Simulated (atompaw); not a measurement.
# Pseudopotential generation for Li: PAW (atompaw), LDA (PW92)

Task: generate the file, and judge it by its logarithmic derivatives, its ghosts and its cutoff.

Program: atompaw 4.2.0.5. Reference atom: LDA (PW92), scalar-relativistic, spherical and spin-unpolarised. All values are calculated.

## Step 1: The atom and the settings

The settings as typed:

- element: lithium (Li, Z = 3)
- type: PAW
- frozen core: none
- valence charge: 3
- reference configuration: 1s2 2s1 2p0
- partial waves: 1s (bound): rc 0.54 bohr; 2s (bound): rc 2.30 bohr; 2p (bound, empty): rc 2.30 bohr; 2p channel at 1.95 Ry: rc 2.30 bohr; 3d channel at -0.05 Ry: rc 2.30 bohr
- local potential: bessel scheme, radius 1.60 bohr
- core correction: not asked for
- augmentation charge: besselshape compensation charge, radius 2.18 bohr; PAW radius 2.30 bohr; waves and projectors: custom rrkj vanderbiltortho

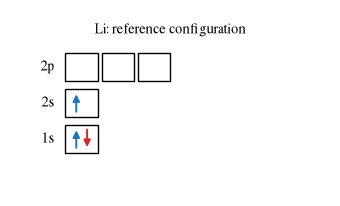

The outer shells as boxes. The arrows follow Hund's rule for the drawing; the calculation itself is spin-unpolarised.

The nodes and maxima of the atom's own shells, from an earlier all-electron run, set the scale for the radii.

All-electron outer shells of the reference configuration (LDA (PW92), scalar-relativistic, ld1.x):

```json
{"shell": "1s", "level (eV)": "-51.11", "outermost node (bohr)": "–", "outermost maximum (bohr)": "0.36"}
{"shell": "2s", "level (eV)": "-2.87", "outermost node (bohr)": "0.84", "outermost maximum (bohr)": "3.12"}
{"shell": "2p", "level (eV)": "-1.13", "outermost node (bohr)": "–", "outermost maximum (bohr)": "3.91"}
```

## Step 2: Generating the potential

Li.input

```
Li 3
LDA-PW scalarrelativistic loggrid 1500 logderivrange -6 5 276
2 2 0 0 0 0
2 0 1
2 1 0
0 0 0
v
v
v
2
2.30 2.18 1.60 1.22
n
y
1.95
n
y
-0.05
n
custom rrkj vanderbiltortho besselshape
bessel
0.54
2.30
2.30
2.30
2.30
PWSCFOUT
UPFDX 0.0125d0 UPFXMIN -7.d0 UPFZMESH 3.d0
END
```

Run with:

```sh
$ atompaw < Li.input > Li.log
```

What the program wrote to the file Li (summary file):

```text
 Completed calculations for Li (AE)

 Exchange-correlation type: LDA, Perdew-Wang correlation

 Radial integration grid is logarithmic 
 r0 =   2.3230853E-03 h =   6.9692560E-03   n =      1500 rmax =   8.0000000E+01

 Scalar relativistic calculation

 AEatom converged in  21 iterations
   nz     =   3.00
   delta  =       3.391774456246E-19

 All Electron Orbital energies:         
  n  l      occupancy      energy
  1  0      2.0000000E+00 -3.7567556E+00
  2  0      1.0000000E+00 -2.1121573E-01
  2  1      0.0000000E+00 -8.2788147E-02

 Total energy
   Total                    :      -14.67080071165387

 ---
 Completed calculations for Li (SC)

 Exchange-correlation type: LDA, Perdew-Wang correlation

 Radial integration grid is logarithmic 
 r0 =   2.3230853E-03 h =   6.9692560E-03   n =      1500 rmax =   8.0000000E+01

 Scalar relativistic calculation

 SCatom converged in   1 iterations
   nz     =   3.00
   delta  =       1.055850479685E-18

 Valence Electron Orbital energies:         
  n  l      occupancy      energy
   1  0      2.0000000E+00 -3.7567556E+00
   2  0      1.0000000E+00 -2.1121573E-01
   2  1      0.0000000E+00 -8.2788147E-02

 Total energy
   Total                    :      -14.67080071162255
   Valence                  :      -14.67080071162251

 PAW parameters: 
       lmax =            2
         rc =    2.3018096740638101     
        irc =          991
   rc_shape =    2.1921008550663577     
    rc_vloc =    1.6013602206451476     
    rc_core =    1.2196930507315207     
   Vloc: truncated form - Vps(r)=A.sin(qr)/r for r<rc
   Projector type: RRKJ pseudization + Vanderbilt ortho.
   Bessel compensation charge shape zeroed at   2.1921E+00

 Number of basis functions     5
 No.   n  nodes  l      Energy         Cp coeff         Occ
  1    1    0    0   -0.3756756E+01 -0.1607720E+00  0.2000000E+01
  2    2    1    0   -0.2112157E+00  0.1233281E+02  0.1000000E+01
  3    2    0    1   -0.8278815E-01 -0.1257632E+04  0.0000000E+00
  4  999    1    1    0.1950000E+01 -0.2242377E+00  0.0000000E+00
  5  999    0    2   -0.5000000E-01 -0.1252717E+03  0.0000000E+00

 Eigenvalues of overlap operator (in the basis of projectors):
    1        9.47836988E-03
    2        6.75527880E-01
    3        6.79024909E+01
    4        1.32965377E+02
    5        8.19390788E+02

 Orbital leakage outside PAW augmentation regions
   orb  is_core?  %out_of_sphere
   1 0    F           0.14
   2 0    F          84.60
   2 1    F          89.69

 Summary of PAW energies
   Total valence energy     :    -14.67080040370388
   Smooth energy            :      8.65504875821101
   One center               :    -23.32584916191490
   Smooth kinetic           :     11.36542600849275
   Vloc energy              :     -0.73744269907851
   Smooth exch-corr         :     -2.97383400861752
   One-center xc            :     -0.33012375619336
```

Run time: 0.41 s. Hardware: 1 thread of Intel Xeon 6975P-C, shared host.

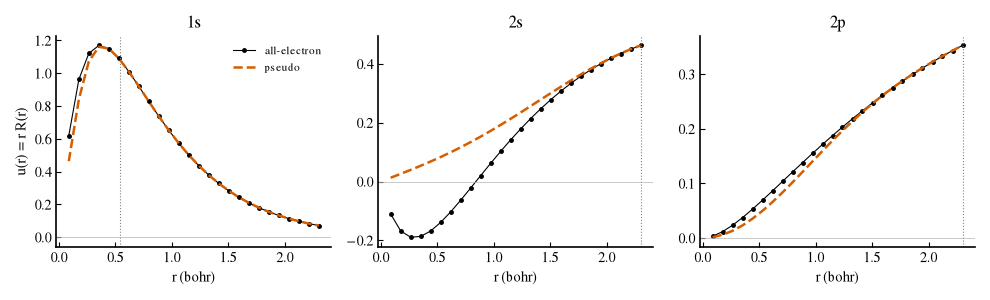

Bound waves of the atom and their pseudo partners (1s, 2s, 2p), with the matching radii dotted. The curves join 26 sampled radii.

## Step 3: Scattering by logarithmic derivatives

Taken from the files of the generation run. The phase is arctan(r·u′/u) with u = r·R, unwrapped, with energies in Ry. A pole is an energy at which the radial function vanishes at the test radius. The pseudo phase is shifted by a multiple of π to meet the all-electron one at the reference energy. Levels narrower than the energy grid can be missing from the poles. The last column is the largest difference on the grid between −1 and +1 Ry.

| channel | radius (bohr) | reference (Ry) | poles AE | poles PS | window around the reference with phases within 0.05 rad (Ry) | largest difference near zero (rad) |
| --- | --- | --- | --- | --- | --- | --- |
| s | 2.30 | -0.21 | -3.73, 2.54 | -3.73, 2.24 | below 2.6 | 0.025 |
| p | 2.30 | -0.08 | 1.87 | 1.87 | the whole range | 0.000 |
| d | 2.30 | -0.05 | 4.81 | none | the whole range | 0.002 |

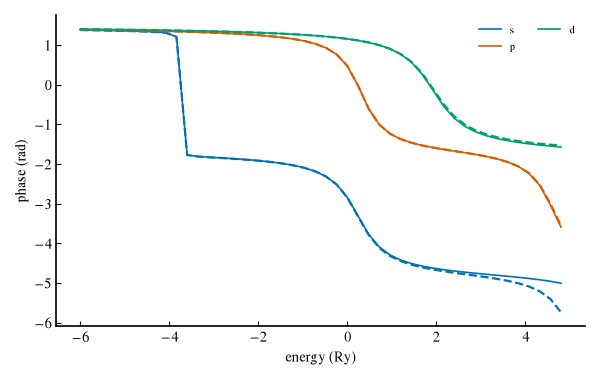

All-electron (solid) and pseudo (dashed) phases against energy.

## Step 4: Cutoff and ghost test in a Bessel basis

This step uses the generator's waves and projectors in a separate script. Basis: spherical Bessel functions vanishing at 20 bohr, q² up to the cutoff; potential fixed at the reference.

All-electron valence levels (Ry): 1s -3.7568, 2s -0.2112, 2p -0.0828. The lowest levels of each channel (Ry) by cutoff; the last column sums, over occupied levels, occupation times the distance from the level at 400 Ry. A positive value at high cutoff is not a bound level.

```tsv
cutoff (Ry)	s #1	s #2	p #1	d #1	f #1	Σ f·Δε (mRy)
8	-0.2112	0.0063	-0.0823	0.0442	0.0993	7091.1
15	-0.9998	-0.2112	-0.0827	0.0442	0.0993	5513.9
30	-2.7475	-0.2112	-0.0828	0.0442	0.0993	2018.4
45	-3.3141	-0.2112	-0.0828	0.0442	0.0993	885.3
70	-3.6299	-0.2112	-0.0828	0.0442	0.0993	253.7
100	-3.7236	-0.2112	-0.0828	0.0442	0.0993	66.3
140	-3.7525	-0.2112	-0.0828	0.0442	0.0993	8.4
160	-3.7553	-0.2112	-0.0828	0.0442	0.0993	2.9
180	-3.7563	-0.2112	-0.0828	0.0442	0.0993	0.9
230	-3.7565	-0.2112	-0.0828	0.0442	0.0993	0.4
400	-3.7567	-0.2112	-0.0828	0.0442	0.0993	0.0
```

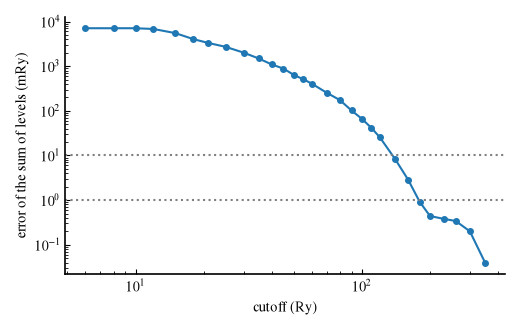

Occupation-weighted error of the valence levels against the cutoff; the dotted lines mark 10 and 1 mRy.

The sum stays within 10 mRy from 140 Ry and within 1 mRy from 180 Ry. The sum leaves out empty levels, which can need more. Ghost test: no level below the all-electron spectrum of its channel (s, p, d, f tested).

## Step 5: Outcome

```
                                                quantity                     value
               cutoffs for 10 and 1 mRy, occupied levels         140 Ry and 180 Ry
                                            bound ghosts                none found
largest phase difference near zero energy, channels read                 0.025 rad
         lowest eigenvalue of the overlap (Bessel basis)                 0.556 (s)
        share of valence orbitals outside the PAW sphere  1s 0 %, 2s 85 %, 2p 90 %
                                                UPF file                   written
```

The potential is very hard: the looser tolerance needs 140 Ry. The slowest occupied level is 1s: taken alone it needs 180 Ry to come within 1 mRy, against 6 Ry or less for 2s. It is free of bound ghosts as far as tested. Near zero energy the phases of the channels with partial waves agree within 0.025 rad.
